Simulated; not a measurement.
# Run report: GeH5O4F, geometry relaxation (part 2 of 2)

GeH5O4F; RKS PBE-D4/def2-SVP. It belongs to a series of runs on one base structure; here: end point A relaxed.

Geometry of the input (Å):
```
Ge -0.1508  -0.0564  0.0014
F  -0.3047  -0.1283  1.7138
O  1.5749  -0.1028  -0.4402
H  1.7546  -0.9835  -0.8258
O  -1.0285  1.3248  -0.6621
H  -1.8010  0.9728  -1.1482
O  -0.8884  -1.5736  -0.5927
H  -1.2637  -2.0753  0.1561
O  1.4417  2.0358  1.3646
H  2.0882  1.4589  0.9079
H  1.0908  1.4314  2.0668
```

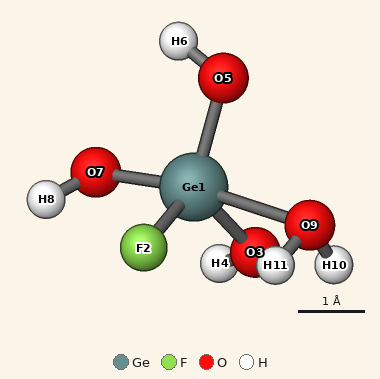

Fig. 1: The geometry at step 5 of the log (ball-and-stick view, seen at a tilt; atoms are numbered from 1 in the order of the input).

**Trajectory as extended XYZ (Å, eV, eV/Å), 9 frames, from step=1 to step=9**
```
11
Properties=species:S:1:pos:R:3:forces:R:3 step=1 energy=-67472.53445
Ge   -0.1508   -0.0564    0.0014    0.1539   0.2453  -1.0767
F    -0.3047   -0.1283    1.7138   -0.1132  -0.1077   1.1851
O     1.5749   -0.1028   -0.4402   -0.0152  -0.0257   0.0057
H     1.7546   -0.9835   -0.8258    0.0210   0.0073   0.0037
O    -1.0285    1.3248   -0.6621    0.0118  -0.0148  -0.0188
H    -1.8010    0.9728   -1.1482    0.0171   0.0032   0.0126
O    -0.8884   -1.5736   -0.5927    0.0174   0.0192  -0.0158
H    -1.2637   -2.0753    0.1561    0.0043   0.0014   0.0100
O     1.4417    2.0358    1.3646   -0.3466  -0.5349   0.2955
H     2.0882    1.4589    0.9079   -0.0013   0.0031  -0.0005
H     1.0908    1.4314    2.0668    0.2508   0.4035  -0.4008
11
Properties=species:S:1:pos:R:3:forces:R:3 step=2 energy=-67472.57304
Ge   -0.1348   -0.0377    0.0194    0.2835   0.5068  -0.3318
F    -0.3005   -0.1401    1.7498   -0.1639  -0.2500   0.6437
O     1.5897   -0.1010   -0.4251    0.0865  -0.2037  -0.0942
H     1.7615   -0.9805   -0.8168    0.0126   0.0016  -0.0178
O    -1.0099    1.3450   -0.6433   -0.0792  -0.0134  -0.0690
H    -1.7796    0.9929   -1.1337    0.0140  -0.0018   0.0063
O    -0.8744   -1.5472   -0.5925   -0.0183  -0.0291  -0.0064
H    -1.2508   -2.0571    0.1508    0.0138   0.0195  -0.0013
O     1.3082    1.9592    1.2450    0.3559  -1.2249   0.8317
H     2.0838    1.4355    0.9046   -0.5406   0.4478   0.0010
H     1.1200    1.4349    2.0836    0.0357   0.7472  -0.9623
11
Properties=species:S:1:pos:R:3:forces:R:3 step=3 energy=-67472.64126
Ge   -0.0702   -0.0314    0.0757    0.1021   0.5436   0.0088
F    -0.2653   -0.2465    1.8149   -0.0240  -0.1490   0.1760
O     1.6467   -0.1774   -0.3968    0.0725  -0.1671  -0.0462
H     1.7671   -1.0521   -0.8218   -0.0057   0.0996   0.0563
O    -0.9172    1.3910   -0.5447   -0.2498  -0.0792  -0.1826
H    -1.6892    1.0679   -1.0525    0.0124  -0.0257  -0.0120
O    -0.8614   -1.4889   -0.6046   -0.0296  -0.0443   0.0238
H    -1.2459   -2.0227    0.1181    0.0243   0.0390  -0.0208
O     1.1529    1.9365    1.1331    0.4675  -1.2368   0.7921
H     1.9575    1.4541    0.8053   -0.3067   0.4158  -0.0186
H     1.0380    1.4732    2.0149   -0.0631   0.6041  -0.7769
11
Properties=species:S:1:pos:R:3:forces:R:3 step=4 energy=-67472.71203
Ge   -0.0601    0.0174    0.0973    0.3522   0.4630   0.1181
F    -0.2798   -0.2572    1.8397   -0.0668  -0.1311  -0.0485
O     1.6687   -0.1710   -0.3880   -0.1882  -0.1692  -0.0267
H     1.7686   -1.0503   -0.8070   -0.0462   0.0812   0.0168
O    -0.9565    1.4063   -0.5588   -0.1347  -0.1810  -0.0953
H    -1.7057    1.0451   -1.0771    0.0870  -0.0358   0.0386
O    -0.8407   -1.4475   -0.5953   -0.0267  -0.0216  -0.0050
H    -1.2279   -1.9827    0.1241    0.0244   0.0363   0.0047
O     1.0970    1.8213    1.0960    0.6867  -0.4936   0.3643
H     1.9767    1.4689    0.7994   -0.4079   0.2432  -0.1496
H     1.0727    1.4533    2.0114   -0.2797   0.2084  -0.2174
11
Properties=species:S:1:pos:R:3:forces:R:3 step=5 energy=-67472.71673
Ge   -0.0191    0.1257    0.1211   -0.3607  -1.0325  -0.4425
F    -0.2978   -0.2385    1.8419    0.0675   0.1463   0.1570
O     1.6603   -0.1891   -0.4280    0.2563   0.3739   0.1532
H     1.6830   -1.0589   -0.8700   -0.1774  -0.0364   0.0115
O    -0.9998    1.3999   -0.6169    0.1408   0.4177   0.1155
H    -1.7059    0.9564   -1.1238   -0.0052  -0.1832   0.0028
O    -0.8070   -1.3874   -0.5586    0.1261   0.3543   0.0927
H    -1.1524   -1.9326    0.1741    0.0343   0.0874   0.0129
O     1.1215    1.7903    1.1314    0.0322  -0.2872   0.0102
H     2.0024    1.4564    0.8509    0.0534   0.0481  -0.2020
H     1.0278    1.3816    2.0194   -0.1674   0.1116   0.0886
11
Properties=species:S:1:pos:R:3:forces:R:3 step=6 energy=-67472.75257
Ge   -0.0256    0.0816    0.1161   -0.0132   0.1256   0.0969
F    -0.2802   -0.2512    1.8501   -0.0158  -0.0087   0.0282
O     1.6687   -0.1746   -0.4072    0.2061  -0.0107  -0.0415
H     1.7070   -1.0419   -0.8558   -0.0306   0.0130   0.0006
O    -0.9762    1.4030   -0.5852   -0.0567   0.1363  -0.0311
H    -1.6904    0.9783   -1.1017    0.0380  -0.0514   0.0273
O    -0.8073   -1.3842   -0.5654   -0.1493  -0.2440  -0.0919
H    -1.1703   -1.9198    0.1651    0.0019   0.0017  -0.0075
O     1.0995    1.7698    1.0970    0.1220  -0.0846   0.1256
H     1.9777    1.4245    0.8197    0.0112   0.0487  -0.1203
H     1.0102    1.4183    2.0090   -0.1135   0.0739   0.0138
11
Properties=species:S:1:pos:R:3:forces:R:3 step=7 energy=-67472.75753
Ge   -0.0258    0.0771    0.1152    0.0111  -0.0283   0.0016
F    -0.2795   -0.2510    1.8509   -0.0141  -0.0127  -0.0160
O     1.6786   -0.1748   -0.4076   -0.0293  -0.0014   0.0087
H     1.7123   -1.0375   -0.8649   -0.0138  -0.0084  -0.0071
O    -0.9747    1.4071   -0.5818    0.0029   0.0207   0.0027
H    -1.6870    0.9779   -1.0969    0.0020  -0.0415   0.0024
O    -0.8200   -1.3975   -0.5695    0.0257   0.0525  -0.0243
H    -1.1825   -1.9309    0.1625    0.0049   0.0064   0.0270
O     1.1054    1.7718    1.0971    0.0693  -0.0596   0.0736
H     1.9833    1.4232    0.8225   -0.0099   0.0301  -0.0505
H     1.0029    1.4385    2.0143   -0.0488   0.0423  -0.0182
11
Properties=species:S:1:pos:R:3:forces:R:3 step=8 energy=-67472.75846
Ge   -0.0257    0.0773    0.1189    0.0039  -0.0265   0.0032
F    -0.2898   -0.2625    1.8503    0.0173   0.0331  -0.0201
O     1.6777   -0.1779   -0.4052   -0.0191   0.0172   0.0185
H     1.7056   -1.0360   -0.8713   -0.0122  -0.0136  -0.0058
O    -0.9763    1.4054   -0.5804    0.0132   0.0246   0.0087
H    -1.6823    0.9697   -1.0990   -0.0009  -0.0328   0.0056
O    -0.8202   -1.3931   -0.5713    0.0077   0.0141  -0.0349
H    -1.1794   -1.9281    0.1614    0.0030   0.0031   0.0168
O     1.1086    1.7708    1.0977    0.0247  -0.0447   0.0274
H     1.9862    1.4237    0.8206   -0.0104   0.0137  -0.0253
H     1.0087    1.4545    2.0201   -0.0272   0.0119   0.0059
11
Properties=species:S:1:pos:R:3:forces:R:3 step=9 energy=-67472.75898
Ge   -0.0238    0.0801    0.1189   -0.0045  -0.0222   0.0079
F    -0.2886   -0.2557    1.8504   -0.0013   0.0016  -0.0077
O     1.6773   -0.1798   -0.4064    0.0045   0.0081   0.0086
H     1.6989   -1.0367   -0.8756   -0.0055  -0.0022  -0.0010
O    -0.9763    1.4048   -0.5834   -0.0001   0.0215   0.0021
H    -1.6815    0.9606   -1.0963    0.0000  -0.0126   0.0026
O    -0.8193   -1.3894   -0.5738    0.0027   0.0092  -0.0061
H    -1.1748   -1.9246    0.1607   -0.0006  -0.0032   0.0051
O     1.1090    1.7666    1.1004    0.0065   0.0023  -0.0095
H     1.9863    1.4207    0.8221    0.0047   0.0045   0.0018
H     1.0059    1.4571    2.0246   -0.0064  -0.0071  -0.0038
```

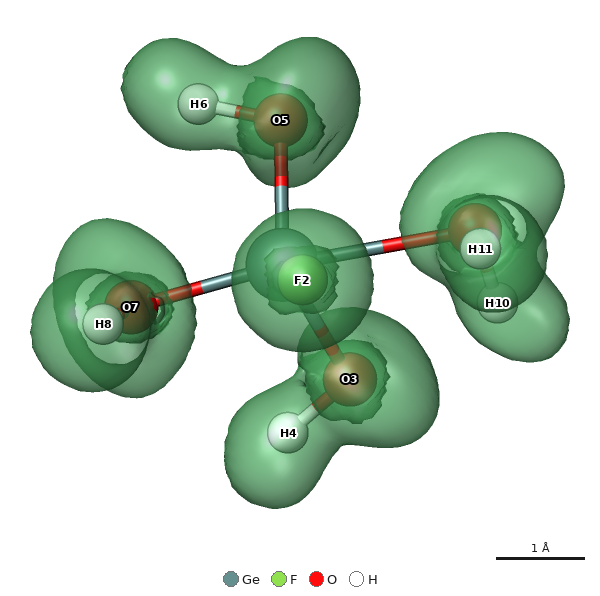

Fig. 2: Isosurface of the electron localisation function at 0.75 (green), seen at a tilt. Core shells and regions of very low density are left out. Values along some short contacts: Ge–O (1.78 Å): the ELF peaks at about 0.85 in the valence shell of O, 0.6 Å from its nucleus, and is about 0.35 at the midpoint. Ge–F (1.78 Å): the ELF peaks at about 0.80 in the valence shell of F, 0.6 Å from its nucleus, and is about 0.25 at the midpoint.

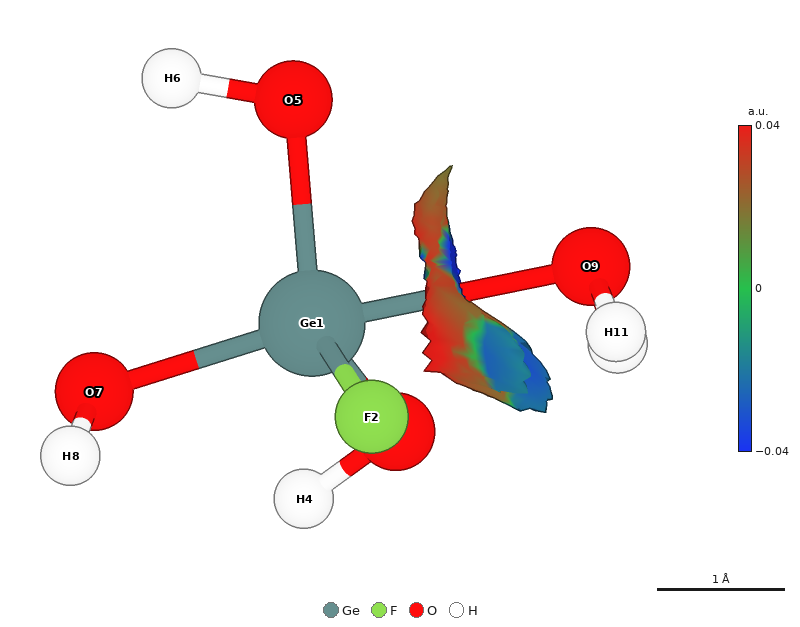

Fig. 3: Non-covalent interaction (NCI) plot: the surface where the reduced density gradient is 0.5, for densities under 0.05 a.u., coloured by sign(λ₂)ρ; seen at a tilt.

Run time: the PBE-D4/def2-SVP relaxation behind this (11 atoms in its input) needed 15 s of wall time on 4 threads of Arm Neoverse V1, with a peak memory of 0.19 GiB. Launch command: `dft run input.yaml --threads 4 --pin off --max-ram 5120MiB --backend cpu --events-out ev --progress --plain --runs-dir out`. The host was shared with other jobs. The program was a development build.
